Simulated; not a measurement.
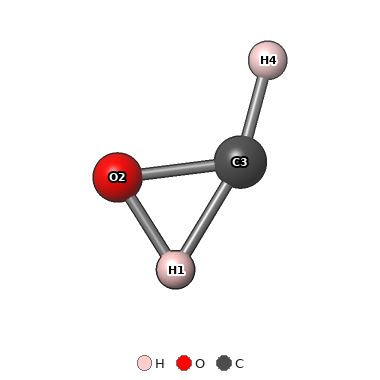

The system is the reacting system CH2O (one molecule; an intramolecular 1,2-shift); the picture shows the reference structure. 
- First axis: distance H1–C3 (bond that forms). Second axis: distance H1–O2 (bond that breaks).
- Relaxed at each point: all other coordinates.
- The grid has 13 × 13 points.
- Points are written as (first, second).
- Energies are in kJ/mol, from a guessed transition structure relaxed with its forming and breaking bonds held.
- Energies and slopes of some neighbouring points disagree (a jump in structure or state, or too coarse a mesh). The reference is spin-restricted, so regions where a bond is pulled apart into radicals lie too high.
- Level of theory: RKS PBE0-D4/def2-TZVP.

Its coordinates:

```yaml
atoms:
  - { symbol: H, position_ang: [0.4062, -1.0315, -0.1229] }
  - { symbol: O, position_ang: [-0.6528, -0.5842, -0.0424] }
  - { symbol: C, position_ang: [0.3138, 0.2870, 0.0207] }
  - { symbol: H, position_ang: [-0.0672, 1.3288, 0.1445] }
```

Range: distance H1–C3 (bond that forms) from 0.963 to 2.163 Å; distance H1–O2 (bond that breaks) from 0.873 to 2.673 Å.

**What landscape does the calculation give?**

The lowest grid point is at (1.091 Å, 1.957 Å), −357 kJ/mol from a guessed transition structure relaxed with its forming and breaking bonds held. Some other grid points that lie below all their computed neighbours, which need not make them true minima: (1.801 Å, 0.954 Å) (224 kJ/mol higher). The highest grid point, (0.963 Å, 0.873 Å), lies 625 kJ/mol above the lowest.

| second ↓, first → | 0.963 | 1.017 | 1.091 | 1.175 | 1.267 | 1.365 | 1.468 | 1.575 | 1.686 | 1.801 | 1.918 | 2.039 | 2.163 |
| --- | --- | --- | --- | --- | --- | --- | --- | --- | --- | --- | --- | --- | --- |
| 2.673 | 229 | 157 | 79 | 8 | −55 | −109 | −150 | −170 | −165 | −140 | −103 | −60 | −14 |
| 2.487 | 55 | −21 | −102 | −169 | −217 | −242 | −242 | −220 | −183 | −135 | −84 | −32 | 20 |
| 2.306 | −119 | −189 | −256 | −297 | −310 | −297 | −264 | −217 | −163 | −104 | −45 | 12 | 67 |
| 2.129 | −254 | −305 | −342 | −351 | −333 | −294 | −242 | −181 | −117 | −51 | 12 | 73 | 128 |
| 1.957 | −315 | −345 | −357 | −343 | −306 | −253 | −189 | −120 | −49 | 21 | 87 | 148 | 186 |
| 1.791 | −307 | −324 | −321 | −294 | −246 | −183 | −112 | −38 | 37 | 110 | 172 | 195 | 205 |
| 1.630 | −252 | −261 | −250 | −216 | −162 | −95 | −22 | 54 | 128 | 196 | 220 | 173 | 135 |
| 1.476 | −165 | −172 | −159 | −125 | −74 | −14 | 47 | 100 | 135 | 145 | 122 | 89 | 66 |
| 1.329 | −63 | −74 | −69 | −46 | −14 | 21 | 49 | 64 | 64 | 49 | 26 | 6 | 0 |
| 1.191 | 33 | 11 | −2 | −2 | 3 | 7 | 6 | −4 | −22 | −43 | −59 | −65 | −55 |
| 1.065 | 113 | 76 | 42 | 17 | −3 | −23 | −45 | −68 | −92 | −110 | −117 | −110 | −86 |
| 0.954 | 189 | 138 | 85 | 40 | 1 | −35 | −68 | −98 | −121 | −134 | −132 | −112 | −75 |
| 0.873 | 268 | 206 | 141 | 83 | 33 | −12 | −51 | −82 | −102 | −108 | −98 | −69 | −22 |

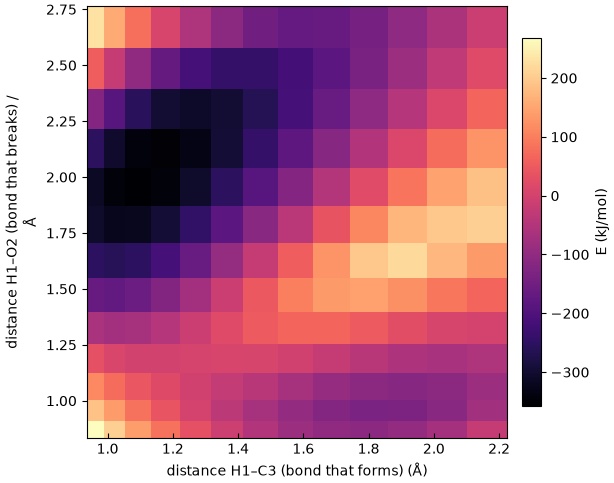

Drawn: one coloured cell a grid point.

The whole map (169 points run) took 14 min on 1 thread of Arm Neoverse N1, on a shared host.
